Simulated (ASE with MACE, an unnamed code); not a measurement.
# Adsorption of dichlorosilane on W(110): energy and structure

How much energy does the adsorption of dichlorosilane on W(110) release or cost, and how far does that hang on the level of theory?

Calculated with the unnamed code: Kohn-Sham DFT, PBE+D3(BJ), PAW (set soft_2), plane waves; cutoff 420 eV, fermi-dirac smearing of 0.1 eV (for the slabs). Every cell is relaxed with this functional, then solved at fixed geometry with r2SCAN+D4 and PBE+D3(BJ) on a denser mesh. Cutoffs: 420 eV for PBE+D3(BJ); 500 eV for r2SCAN+D4.

**The cells**

The cell holds 36 atoms: 36 W. Its edges and angles: a = 9.540 Å, b = 8.262 Å, c = 22.746 Å, α = 90.0°, β = 90.0°, γ = 54.7°. It derives from W (W(110)). The starting structure: Bcc W(110), 3 x 3 cells, four layers (lattice constants typed as starting values near PBE's), about 15 Å of vacuum, lower atoms held. Vacuum lies along c. 18 atoms are held.

- Dichlorosilane on W(110): one whole molecule of dichlorosilane lowered over a top site, eased by MACE.

Molecules sit alone in boxes of 13 to 14 Å, at Γ at every level, with a smearing of 0.01 eV.

The input of the single point on the relaxed bare surface:

```yaml
crystal:
  lattice:
    - [9.54, 0.0, 0.0]
    - [4.77, 6.7458, 0.0]
    - [0.0, 0.0, 22.7458]
  atoms:
    - { symbol: W, position: [0.83333, 0.33333, 0.04396] }
    - { symbol: W, position: [0.16667, 0.33333, 0.04396] }
    - { symbol: W, position: [0.5, 0.33333, 0.04396] }
    - { symbol: W, position: [0.83333, 0.66667, 0.04396] }
    [... 30 atom lines left out ...]
    - { symbol: W, position: [0.33333, 0.66667, 0.33576] }
    - { symbol: W, position: [0.66667, 0.66667, 0.33576] }
kpoints:
  mp_grid: { grid: [3, 3, 1] }
hamiltonian:
  xc: pbe
  dispersion: d3bj
scf:
  occupations: { method: fermi_dirac, width: 0.1 }
output:
  forces: true
  populations: true
  dos:
    method: { smearing: { sigma: 0.08 } }
    de: 0.1
    projected:
      site_lists:
        W: [W]
        slab: [... 36 sites ...]
  eigenvalues: true
  write_density: true
  write_potential: true
  volumetric_format: npy
```

```
                    cell     formula  k-mesh  relaxation steps  gain on relaxing (eV)  free energy, PBE+D3(BJ) (eV)  time of its runs on this page
                  W(110)         W36   3×3×1                 4                   0.31                   -373845.571                           28 s
dichlorosilane on W(110)  SiH2W36Cl2   3×3×1                42                   3.67                   -376678.905                        1.7 min
          dichlorosilane     SiH2Cl2   1×1×1                 4                   0.04                     -2829.789                           11 s
```

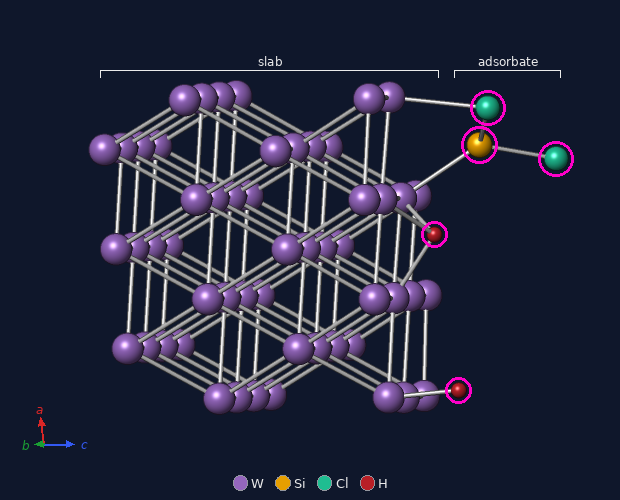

Dichlorosilane on W(110), relaxed; added atoms are ringed. Some periodic images of atoms are drawn too.

**Reaction energies**

Products less reactants, from the free energies above and their like at the other levels, in eV; negative values release energy:

| change | PBE+D3(BJ) | r2SCAN+D4 | PBE+D3(BJ), denser mesh |
| --- | --- | --- | --- |
| adsorption of dichlorosilane | -3.55 | -3.23 | -3.57 |

Worked for the first row at PBE+D3(BJ): (-376678.905) − (-373845.571) − (-2829.789) = -3.545 eV (from unrounded energies).

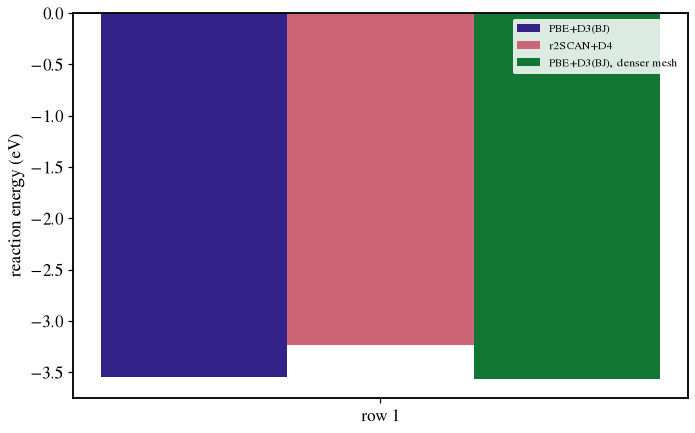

Reaction energies by row of the table and level of theory.

**What the relaxations did**

Bonds are pairs closer than 1.18 times the sum of covalent radii; a bond counts as made or broken only if it crosses from under that bound to over 1.3 times, or back. All concern the added atoms.

| cell | bonds to the surface at the end | nearest contact (Å) | made in DFT | broken in DFT | largest move (Å) |
| --- | --- | --- | --- | --- | --- |
| dichlorosilane on W(110) | 4 H–W, 2 Si–W and 1 Cl–W | H–W 1.85 | 4 H–W, 2 Si–W and 1 Cl–W | 1 H–Si | 3.92 |

**Findings**

The change releases 3.55 eV at PBE+D3(BJ). The molecule has lost 1 of its 4 bonds, so the adsorption is dissociative. At the same geometries the levels give -3.55 (PBE+D3(BJ)) to -3.23 eV (r2SCAN+D4) and the denser mesh moves it by -0.02 eV. Bonds broke during the DFT relaxation of dichlorosilane on W(110), so its name describes the start, not the end.

Limits: These are static energies with no barriers, zero-point energy or heat. Where a gas molecule is taken up, its entropy is lost, which at room temperature and above is worth several tenths of an eV to over 1 eV a molecule and isn't counted. All slabs, the starting one too, were first eased by a machine-learned potential, and one starting arrangement a cell was relaxed; others may lie lower. Only one face is changed, and the cells carry no dipole correction. Levels with D3 or D4 differ in the size of their dispersion terms as well as in the functional. Pairwise D3 takes no account of screening in a metal. Spin–orbit coupling is left out, which matters for the levels of the heavy elements. In some runs the program notes that positions were snapped to a detected symmetry and the exchange-correlation potential is rough where the density is thin.

Wall times in the study that this comes from, which may hold more runs than are used here, on shared hosts:

| program | run | level | formula | atoms | k-mesh | cutoff | hardware | runs | wall time |
| --- | --- | --- | --- | --- | --- | --- | --- | --- | --- |
| unnamed code | SCF | PBE+D3(BJ) | W | 36 | 3×3×1 to 4×4×1 | 420 eV | 1 × NVIDIA H100 80GB HBM3 with 6 threads of AMD EPYC 7R13 (Zen 3) | 2 | 3.2 to 3.8 s each |
| unnamed code | relaxation of atoms | PBE+D3(BJ) | W | 36 | 3×3×1 | 420 eV | 1 × NVIDIA H100 80GB HBM3 with 6 threads of AMD EPYC 7R13 (Zen 3) | 1 | 8.8 s |
| unnamed code | SCF and DOS | PBE+D3(BJ) | W | 36 | 3×3×1 | 420 eV | 1 × NVIDIA H100 80GB HBM3 with 6 threads of AMD EPYC 7R13 (Zen 3) | 1 | 6.2 s |
| unnamed code | relaxation of atoms | PBE+D3(BJ) | SiH2W36Cl2 | 41 | 3×3×1 | 420 eV | 1 × NVIDIA H100 80GB HBM3 with 6 threads of AMD EPYC 7R13 (Zen 3) | 1 | 87 s |
| unnamed code | SCF and DOS | PBE+D3(BJ) | SiH2W36Cl2 | 41 | 3×3×1 | 420 eV | 1 × NVIDIA H100 80GB HBM3 with 6 threads of AMD EPYC 7R13 (Zen 3) | 1 | 4.6 s |
| unnamed code | relaxation of atoms | PBE+D3(BJ) | SiH2Cl2 | 5 | 1×1×1 | 420 eV | 1 × NVIDIA H100 80GB HBM3 with 6 threads of AMD EPYC 7R13 (Zen 3) | 1 | 3.7 s |
| unnamed code | SCF and DOS | PBE+D3(BJ) | SiH2Cl2 | 5 | 1×1×1 | 420 eV | 1 × NVIDIA H100 80GB HBM3 with 6 threads of AMD EPYC 7R13 (Zen 3) | 1 | 2.4 s |
| unnamed code | SCF | r2SCAN+D4 | W | 36 | 3×3×1 | 500 eV | 1 × NVIDIA H100 80GB HBM3 with 6 threads of AMD EPYC 7R13 (Zen 3) | 1 | 5.5 s |
| unnamed code | SCF | r2SCAN+D4 | SiH2W36Cl2 | 41 | 3×3×1 | 500 eV | 1 × NVIDIA H100 80GB HBM3 with 6 threads of AMD EPYC 7R13 (Zen 3) | 1 | 4.7 s |
| unnamed code | SCF | r2SCAN+D4 | SiH2Cl2 | 5 | 1×1×1 | 500 eV | 1 × NVIDIA H100 80GB HBM3 with 6 threads of AMD EPYC 7R13 (Zen 3) | 1 | 2.5 s |
| unnamed code | SCF | PBE+D3(BJ) | SiH2W36Cl2 | 41 | 4×4×1 | 420 eV | 1 × NVIDIA H100 80GB HBM3 with 6 threads of AMD EPYC 7R13 (Zen 3) | 1 | 4.1 s |
| unnamed code | SCF | PBE+D3(BJ) | SiH2Cl2 | 5 | 1×1×1 | 420 eV | 1 × NVIDIA H100 80GB HBM3 with 6 threads of AMD EPYC 7R13 (Zen 3) | 1 | 2.6 s |

[Logs are printed without paths, hosts, clocks, repeated set-up lines and the standing remarks that a program may print on its own settings, such as how far it seeks lower states.]

[Hosts, paths, dates, database ids (printed as entryN), source tags and the programs' standing remarks are cut or masked in the printed files.]
